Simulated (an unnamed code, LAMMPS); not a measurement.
# A ladder of settings on glassy 57SiO2-36ZnO-7P2O5 (mol %) (128 atoms), part 2 of 3

Aim: see how far forces, energy, pressure and gap of glassy 57SiO2-36ZnO-7P2O5 (mol %) (128 atoms) move when the settings change, and what each change costs. A setting counts as converged where the r.m.s. difference of forces stays under 1 % of the r.m.s. force.

unnamed code; Kohn-Sham DFT, PBE, PAW (set soft_2), plane waves.

The cell: 25 Si, 16 Zn, 6 P and 81 O. The quench rate of 25 K/ps far exceeds what a furnace or splat quench reaches. The network of bonds at the start is that of the classical potential that made the cell. Only the Γ point is sampled, in a cell whose shortest periodic width is 12 Å.

So far. Step 5 (Cutoff 200 eV): Forces differ from the reference by 569 meV/Å r.m.s., 43 % of their size, far over a tolerance of 1 %; the energy by +5353 meV/atom, the pressure by +3.5 GPa and the gap by -0.33 eV. The setting is coarser than the default on purpose.

### 6. Functional r2SCAN (500 eV)

The meta-GGA r2SCAN uses the kinetic energy density as well as the density and its gradient. Besides, the cutoff goes from 420 to 500 eV.

This step: Kohn-Sham DFT, r2SCAN, PAW (set soft_2), plane waves (unnamed code).

File input.yaml:

```yaml
crystal:
  lattice:
    - [12.06968, 0.0, 0.0]
    - [0.0, 12.06968, 0.0]
    - [0.0, 0.0, 12.06968]
  atoms:
    [... the 128 atom lines of step 3 ...]
kpoints:
  mp_grid: { grid: [1, 1, 1] }
hamiltonian:
  xc: r2scan
scf:
  occupations: { method: fixed }
output:
  forces: true
  stress: true
  populations: true
  dos:
    method: { smearing: { sigma: 0.15 } }
    de: 0.1
    projected: { site_lists: { O: [O], P: [P], Si: [Si], Zn: [Zn] } }
  eigenvalues: true
```

The run is started by

```bash
$ dft run input.yaml --threads 4 --pin off --max-ram 8192MiB --backend cpu --events-out ev --progress --plain --runs-dir out
```

Numbers of over 12 decimals in the logs are rounded to 6 here.

What it wrote:

```text
[...]
Crystal: 128 atoms, lattice volume = 1758.277 Å³
Basis set: ecut = 500 eV, 44473 PW (Γ), exchange–correlation on 360×360×360 points (64 copies of the dense FFT grid, shifted against one another)
Bands: 532, of which v1, the nominal top of the filled ones, is band 404 counted from 1 (403 counted from 0)
Symmetry: 1 space group operations
[...]
k-points: 1
[...]
SCF iter   1: F=—  HF=-119891.903006 eV  |F-HF|=—  |Δ(HF+E_count)|=         —  Δρ=1.18e-2  dr2=1.70e0  dr2_τ=1.00e1  ethr=1.77e-3  ⟨swp⟩=5.0  Hψ=2073  notcnv=0  defer=124
[...]
SCF iter  10: F=—  HF=-119894.550152 eV  |F-HF|=—  |Δ(HF+E_count)|=   8.92e-7  Δρ=4.03e-6  dr2=2.63e-7  dr2_τ=2.07e-8  ethr=1.95e-10  ⟨swp⟩=3.0  Hψ=818  notcnv=0  defer=125
SCF iter  11: F=-119894.550152 eV  HF=-119894.550152 eV  |F-HF|=1.75e-8  |Δ(HF+E_count)|=   1.37e-7  Δρ=2.01e-6  dr2=5.85e-8  dr2_τ=3.61e-9  ethr=1.24e-11  ⟨swp⟩=20.0  Hψ=4009  notcnv=0
SCF 1 converged in 11 iterations: F = -119894.550152 eV  dr2 = 5.85e-8
[...]
SCF converged after 11 iterations
Free energy (F): -119894.550152 eV
[...]
Internal energy: -119894.550152 eV  (E = F + TS)
E sigma→0 (E₀):  -119894.550152 eV
Fermi energy:    3.360855 eV
[...]
Σ components = -119894.550152   (vs F -119894.550152, Δ=0.00e0)
--- Forces (eV/Å), atoms counted from 1 ---
  atom   1  Si     2.80306753    -0.43572336    -2.01164320
  atom   2  Si    -0.46557597     4.03270708     0.18052997
  atom   3  Si     1.75982190     1.68205883    -0.32773894
  atom   4  Si     1.78166797    -0.16347880    -1.05671867
[...]
atom 128  O     -0.02459515     0.63222518     0.04754266
  max |Σ_I F_I| component: 1.13e-4 eV/Å
--- Stress (GPa, compression-positive) ---
       -1.235285      -0.942494       0.524944
       -0.942494       1.117953       0.894497
        0.524944       0.894495      -2.064329
  P = ⅓ Tr σ = -0.7272 GPa (-7.272 kbar)
--- Band table (eV) ---
[...]
--- Löwdin populations: 128 sites ---
  site symbol       q [e]
     0     Si      2.1219
     1     Si      2.2231
     2     Si      2.1789
[...]
127      O      6.8201
  spilling = 0.012271 (of n_electrons = 808.000000)
```

It took 2.2 min on 4 threads of AMD EPYC 7R43, shared host; peak memory 5.2 GiB; 8.4 min of CPU time.

Forces differ from the reference by 143 meV/Å r.m.s., 11 % of their size; the pressure by -5.0 GPa and the gap by +0.52 eV. It took 2.2 min and 11 cycles; the reference's time can't be set against it, since the two runs asked for unlike analyses.

### 7. RPW86 exchange with PBE correlation+rVV10

The model changes to rPW86 exchange with PBE correlation+rVV10: the semilocal functional is swapped along with the treatment of dispersion, so the differences belong to both.

This step: Kohn-Sham DFT, rPW86 exchange with PBE correlation+rVV10, PAW (set soft_2), plane waves (unnamed code).

input.yaml: that of step 6 with these lines changed.

```diff
@@ -10,3 +10,4 @@
 hamiltonian:
-  xc: r2scan
+  xc: { exchange: rpw86, correlation: pbe }
+  dispersion: rvv10
 scf:
@@ -16,3 +17,3 @@
   stress: true
-  populations: true
+  populations: intrinsic
   dos:
```

What it wrote:

```text
[...]
Crystal: 128 atoms, lattice volume = 1758.277 Å³
Basis set: ecut = 420 eV, 34457 PW (Γ), exchange–correlation on 192×192×192 points (8 copies of the dense FFT grid, shifted against one another)
Bands: 532, of which v1, the nominal top of the filled ones, is band 404 counted from 1 (403 counted from 0)
Symmetry: 1 space group operations
[...]
k-points: 1
[...]
rVV10 density: all electrons in the spheres
[...]
SCF iter   1: F=—  HF=-120743.614039 eV  |F-HF|=—  |Δ(HF+E_count)|=         —  Δρ=1.12e-2  dr2=1.22e0  ethr=1.77e-3  ⟨swp⟩=5.0  Hψ=2012  notcnv=0  defer=124
[...]
SCF iter  11: F=—  HF=-120743.151171 eV  |F-HF|=—  |Δ(HF+E_count)|=   9.16e-7  Δρ=3.79e-6  dr2=2.68e-7  ethr=9.17e-11  ⟨swp⟩=2.0  Hψ=810  notcnv=0  defer=126
SCF iter  12: F=-120743.151171 eV  HF=-120743.151171 eV  |F-HF|=3.02e-8  |Δ(HF+E_count)|=   2.36e-7  Δρ=1.17e-6  dr2=3.54e-8  ethr=1.24e-11  ⟨swp⟩=20.0  Hψ=3665  notcnv=0
SCF 1 converged in 12 iterations: F = -120743.151171 eV  dr2 = 3.54e-8
[...]
SCF converged after 12 iterations
Free energy (F): -120743.151171 eV
[...]
Internal energy: -120743.151171 eV  (E = F + TS)
E sigma→0 (E₀):  -120743.151171 eV
Fermi energy:    3.647764 eV
[...]
Σ components = -120743.151171   (vs F -120743.151171, Δ=0.00e0)
--- Forces (eV/Å), atoms counted from 1 ---
  atom   1  Si     2.58508791    -0.47896067    -1.97175578
  atom   2  Si    -0.31317115     3.92319235     0.14110301
  atom   3  Si     1.52863358     1.66667502    -0.28376472
  atom   4  Si     1.75748278    -0.14335847    -0.97371949
[...]
atom 128  O     -0.05977936     1.06091379     0.19037061
  max |Σ_I F_I| component: 1.66e-4 eV/Å
--- Stress (GPa, compression-positive) ---
        3.493858      -0.822508       0.348407
       -0.822482       5.973621       0.897442
        0.348412       0.897432       3.062315
  P = ⅓ Tr σ = 4.1766 GPa (41.766 kbar)
--- Band table (eV) ---
[...]
--- intrinsic populations: 128 sites ---
  site symbol       q [e]
     0     Si      2.2101
     1     Si      2.3061
     2     Si      2.2648
[...]
127      O      6.9084
  spilling = 0.000000 (of n_electrons = 808.000000)
```

The job ended after 99 s (4 threads; peak memory 3.3 GiB; 6.2 min of CPU time).

Keys that differ from the reference: hamiltonian.dispersion = "rvv10", hamiltonian.xc removed, hamiltonian.xc.correlation = "pbe" and hamiltonian.xc.exchange = "rpw86".

Forces differ from the reference by 73 meV/Å r.m.s., 5.5 % of their size; the pressure by -0.097 GPa and the gap by -0.21 eV.

### 8. Changed: scf.occupations.method = "gaussian" and scf.occupations.width = 0.01

Changed here: scf.occupations.method = "gaussian" and scf.occupations.width = 0.01.

This step: Kohn-Sham DFT, PBE, PAW (set soft_2), plane waves (unnamed code).

input.yaml, the sections that differ from step 7:

```yaml
hamiltonian:
  xc: pbe
scf:
  occupations: { method: gaussian, width: 0.01 }
output:
  forces: true
  stress: true
  populations: true
  dos:
    method: { smearing: { sigma: 0.08 } }
    de: 0.1
    projected: { site_lists: { O: [O], P: [P], Si: [Si], Zn: [Zn] } }
  eigenvalues: true
# crystal, kpoints: as in step 7
```

What it wrote:

```text
[...]
Crystal: 128 atoms, lattice volume = 1758.277 Å³
Basis set: ecut = 420 eV, 34457 PW (Γ), exchange–correlation on 162×162×162 points (8 copies of the dense FFT grid, shifted against one another)
Bands: 532, of which v1, the nominal top of the filled ones, is band 404 counted from 1 (403 counted from 0)
Symmetry: 1 space group operations
[...]
k-points: 1
[...]
SCF iter   1: F=—  HF=-119575.261174 eV  |F-HF|=—  |Δ(HF+E_count)|=         —  Δρ=2.55e-3  dr2=1.60e-1  ethr=1.77e-3  ⟨swp⟩=6.0  Hψ=2448  notcnv=0  defer=106
[...]
SCF iter   9: F=—  HF=-119575.243325 eV  |F-HF|=—  |Δ(HF+E_count)|=   8.78e-7  Δρ=5.43e-6  dr2=4.73e-7  ethr=2.91e-10  ⟨swp⟩=3.0  Hψ=744  notcnv=0  defer=119
SCF iter  10: F=-119575.243325 eV  HF=-119575.243325 eV  |F-HF|=1.42e-8  |Δ(HF+E_count)|=   1.63e-9  Δρ=1.88e-6  dr2=6.59e-8  ethr=1.24e-11  ⟨swp⟩=17.0  Hψ=3459  notcnv=0
SCF 1 converged in 10 iterations: F = -119575.243325 eV  dr2 = 6.59e-8
[...]
SCF converged after 10 iterations
Free energy (F): -119575.243325 eV
[...]
Internal energy: -119575.243325 eV  (E = F + TS)
E sigma→0 (E₀):  -119575.243325 eV
Fermi energy:    4.980476 eV
[...]
Σ components = -119575.243325   (vs F -119575.243325, Δ=0.00e0)
--- Forces (eV/Å), atoms counted from 1 ---
  atom   1  Si     2.70261876    -0.47169002    -2.03381361
  atom   2  Si    -0.32801109     3.99358718     0.16598816
  atom   3  Si     1.52642109     1.66687329    -0.27890016
  atom   4  Si     1.80700135    -0.15637796    -0.99525553
[...]
atom 128  O     -0.03530323     0.91839160     0.07948896
  max |Σ_I F_I| component: 4.55e-5 eV/Å
--- Stress (GPa, compression-positive) ---
        3.658885      -0.862035       0.404595
       -0.862031       6.083521       0.918898
        0.404596       0.918896       3.077998
  P = ⅓ Tr σ = 4.2735 GPa (42.735 kbar)
--- Band table (eV) ---
[...]
--- Löwdin populations: 128 sites ---
  site symbol       q [e]
     0     Si      2.1893
     1     Si      2.2894
     2     Si      2.2491
[...]
127      O      6.7886
  spilling = 0.012396 (of n_electrons = 808.000000)
```

The job ended after 63 s (4 threads; peak memory 2.7 GiB; 3.8 min of CPU time).

Forces differ from the reference by 0.002 meV/Å r.m.s., 1.0e-4 % of their size.

### 9. The ladder side by side

Each row is set against the plane-wave reference (Kohn-Sham DFT, PBE, PAW (set soft_2), plane waves; r.m.s. force component 1.33 eV/Å). Energies are set beside the reference only for runs with its functional, potentials and electron count. The program adds a Pulay correction for the finite basis to its stress, so pressure follows the cutoff otherwise than in a code without one. Times are for 4 threads of AMD EPYC 7R43, shared host. The reference's time includes grids, which some other runs skip.

```tsv
run	Δ force, r.m.s. (meV/Å)	share of r.m.s. force (%)	Δ energy (meV/atom)	Δ pressure (GPa)	Δ gap (eV)	cycles	time	host memory (GiB)
reference	-	-	-	-	-	10	76 s	2.7
cutoff 350 eV	10.3	0.775	59.5	-0.111	-0.0084	10	50 s	2.1
cutoff 200 eV	569	42.7	5353	3.47	-0.326	12	32 s	1.2
functional r2SCAN (500 eV)	143	10.8	-	-5.00	0.516	11	2.2 min	5.2
rPW86 exchange with PBE correlation+rVV10	72.8	5.47	-	-0.0969	-0.213	12	99 s	3.3
scf.occupations.method = "gaussian" and scf.occupations.width = 0.01	0.002	1.0e-4	0	0	0	10	63 s	2.7
```

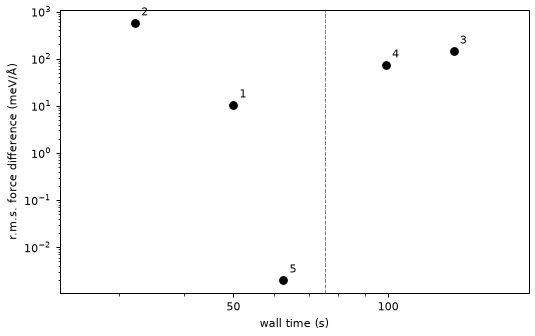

Force difference from the reference against wall time; the dashed line marks the reference's time. Points: 1 cutoff 350 eV; 2 cutoff 200 eV; 3 functional r2SCAN (500 eV); 4 rPW86 exchange with PBE correlation+rVV10; 5 scf.occupations.method = "gaussian" and scf.occupations.width = 0.01.

### 10. The reference in detail

The comparisons rest on this run, so its electronic structure is set out here.

Neighbours are counted within 2.12 Å (O-Si), 2.50 Å (O-Zn), 1.98 Å (O-P).

Length of the force by element and coordination:

```tsv
element	coordination	atoms	mean length of the force (eV/Å)	spread	least	most
O	all	81	1.84	1.03	0.415	4.47
O	2	57	1.71	0.935	0.415	4.36
O	3	23	2.21	1.16	0.468	4.47
O	4	1	0.915	0	0.915	0.915
P	all	6	2.06	0.781	1.26	3.71
Si	all	25	3.15	1.04	1.01	5.22
Zn	all	16	0.871	0.437	0.344	2.03
Zn	3	3	0.958	0.368	0.477	1.37
Zn	4	11	0.856	0.470	0.344	2.03
Zn	5	2	0.826	0.305	0.521	1.13
```

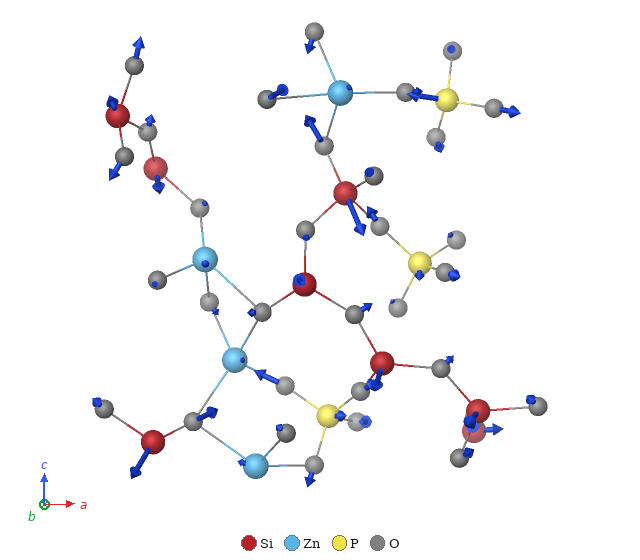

Forces as arrows; the longest in the cell is 5.22 eV/Å. Drawn is a slice 4 Å thick, seen along the normal of the ac plane.

Löwdin charges by element and coordination (they lack the spilled electrons, 0.078 e an atom on average):

```tsv
element	coordination	atoms	mean charge (e)	spread	least	most
O	all	81	-0.881	0.0969	-1.23	-0.753
O	2	57	-0.846	0.0773	-1.01	-0.753
O	3	23	-0.961	0.0909	-1.23	-0.807
O	4	1	-0.995	0	-0.995	-0.995
P	all	6	2.24	0.0166	2.22	2.26
Si	all	25	1.75	0.0379	1.67	1.82
Zn	all	16	1.50	0.0157	1.48	1.52
Zn	3	3	1.50	0.0129	1.48	1.51
Zn	4	11	1.50	0.0159	1.48	1.52
Zn	5	2	1.52	0.0033	1.52	1.52
```

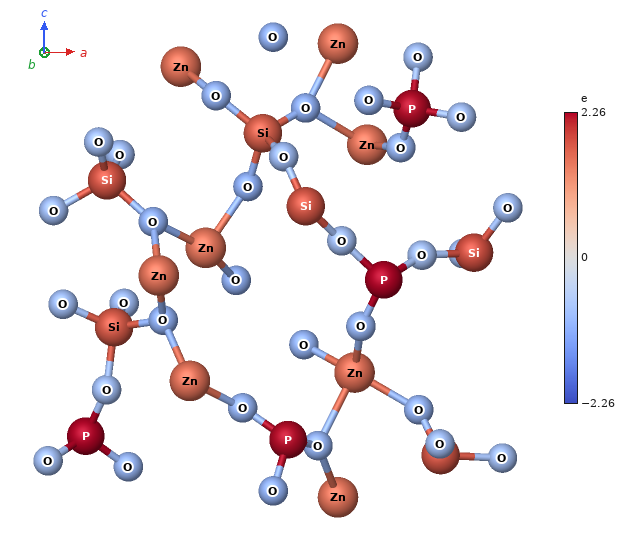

Atoms coloured by Löwdin charge. Drawn is a slice 4 Å thick, seen along the normal of the ac plane. Bonds to atoms that aren't drawn are left out.

Density of states as counts of states in windows of 1 eV (from the Fermi level), total and the larger projections:

```tsv
from (eV)	to (eV)	total	O p	Zn d	Si p	O s
-18	-17	23.9	0.3	0.2	2.9	19.2
-17	-16	9.5	0.1	0.1	0.9	7.8
-16	-12	0.0	0.0	0.0	0.0	0.0
-12	-11	6.0	3.7	0.0	0.3	0.6
-11	-10	9.5	6.2	0.1	0.4	0.7
-10	-9	15.6	10.5	0.2	1.0	0.8
-9	-8	23.0	15.8	0.9	1.9	1.1
-8	-7	36.6	24.3	4.3	3.6	1.0
-7	-6	70.8	36.5	25.0	5.0	1.0
-6	-5	101.6	30.7	65.0	2.2	1.1
-5	-4	98.1	51.4	38.0	2.8	2.2
-4	-3	86.5	65.7	12.9	2.6	2.1
-3	-2	89.5	76.9	6.9	1.9	1.1
-2	-1	76.7	69.2	4.1	1.1	0.6
-1	0	31.6	28.9	1.6	0.4	0.2
0	1	0.6	0.5	0.0	0.0	0.0
1	2	0.0	0.0	0.0	0.0	0.0
2	3	2.0	0.1	0.0	0.0	0.4
3	4	10.4	1.5	0.1	0.5	1.3
4	5	10.6	1.5	0.0	0.7	1.1
```

The curve was stored every 0.100 eV, coarse against its broadening of 0.08 eV, so these counts are rough.

With fixed occupations the program's Fermi level is the highest filled level; weight inside the gap is the broadening of levels at its edges.

Between -23 and -18 eV lie 129 more states.

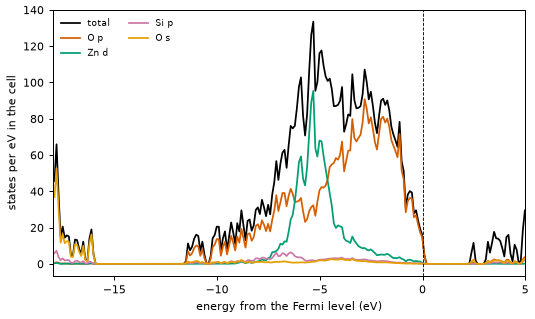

Total and projected density of states, with the broadening of the input.

The levels nearest the highest filled one (over half full), pooled over k-points and spins:

```tsv
level less the highest filled one (eV)	occupation
-0.455	2
-0.324	2
-0.303	2
-0.210	2
-0.114	2
0	2
2.46	0
3.20	0
3.42	0
3.53	0
3.67	0
3.83	0
```

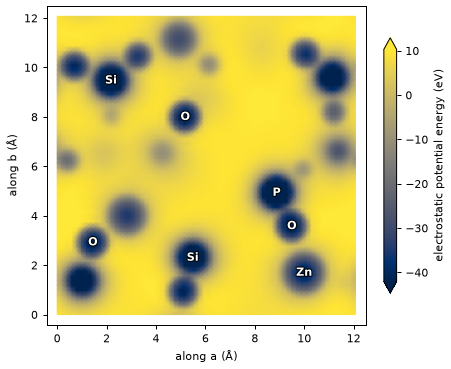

Electrostatic potential energy in the ab plane at fractional z = 0.469, with atoms of Si and Zn and P and O within 0.2 Å of it. With pseudopotentials it is smooth inside the atoms' cores, unlike the true potential.

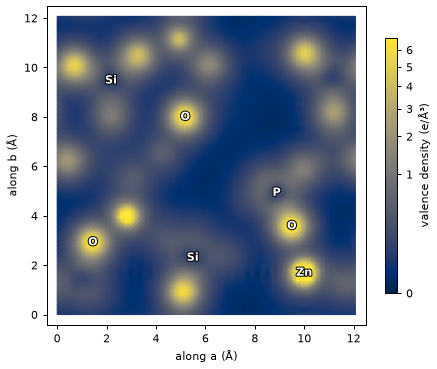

Valence density in the ab plane at fractional z = 0.469, with atoms of Si and Zn and P and O within 0.2 Å of it. It is the smooth field of the valence electrons, not physical close to the nuclei. The colour scale is stretched toward low values.

Mean Löwdin charges: O -0.88, P +2.24, Si +1.75, Zn +1.50 e (they miss 1.2 % of the electrons, so they add up to more than the cell's charge).

(Continued in part 3 of 3.)

[Logs are printed without paths, hosts, clocks, repeated set-up lines and the standing remarks that a program may print on its own settings, such as how far it seeks lower states.]

[Hosts, paths, dates, database ids (printed as entryN), source tags and the programs' standing remarks are cut or masked in the printed files.]
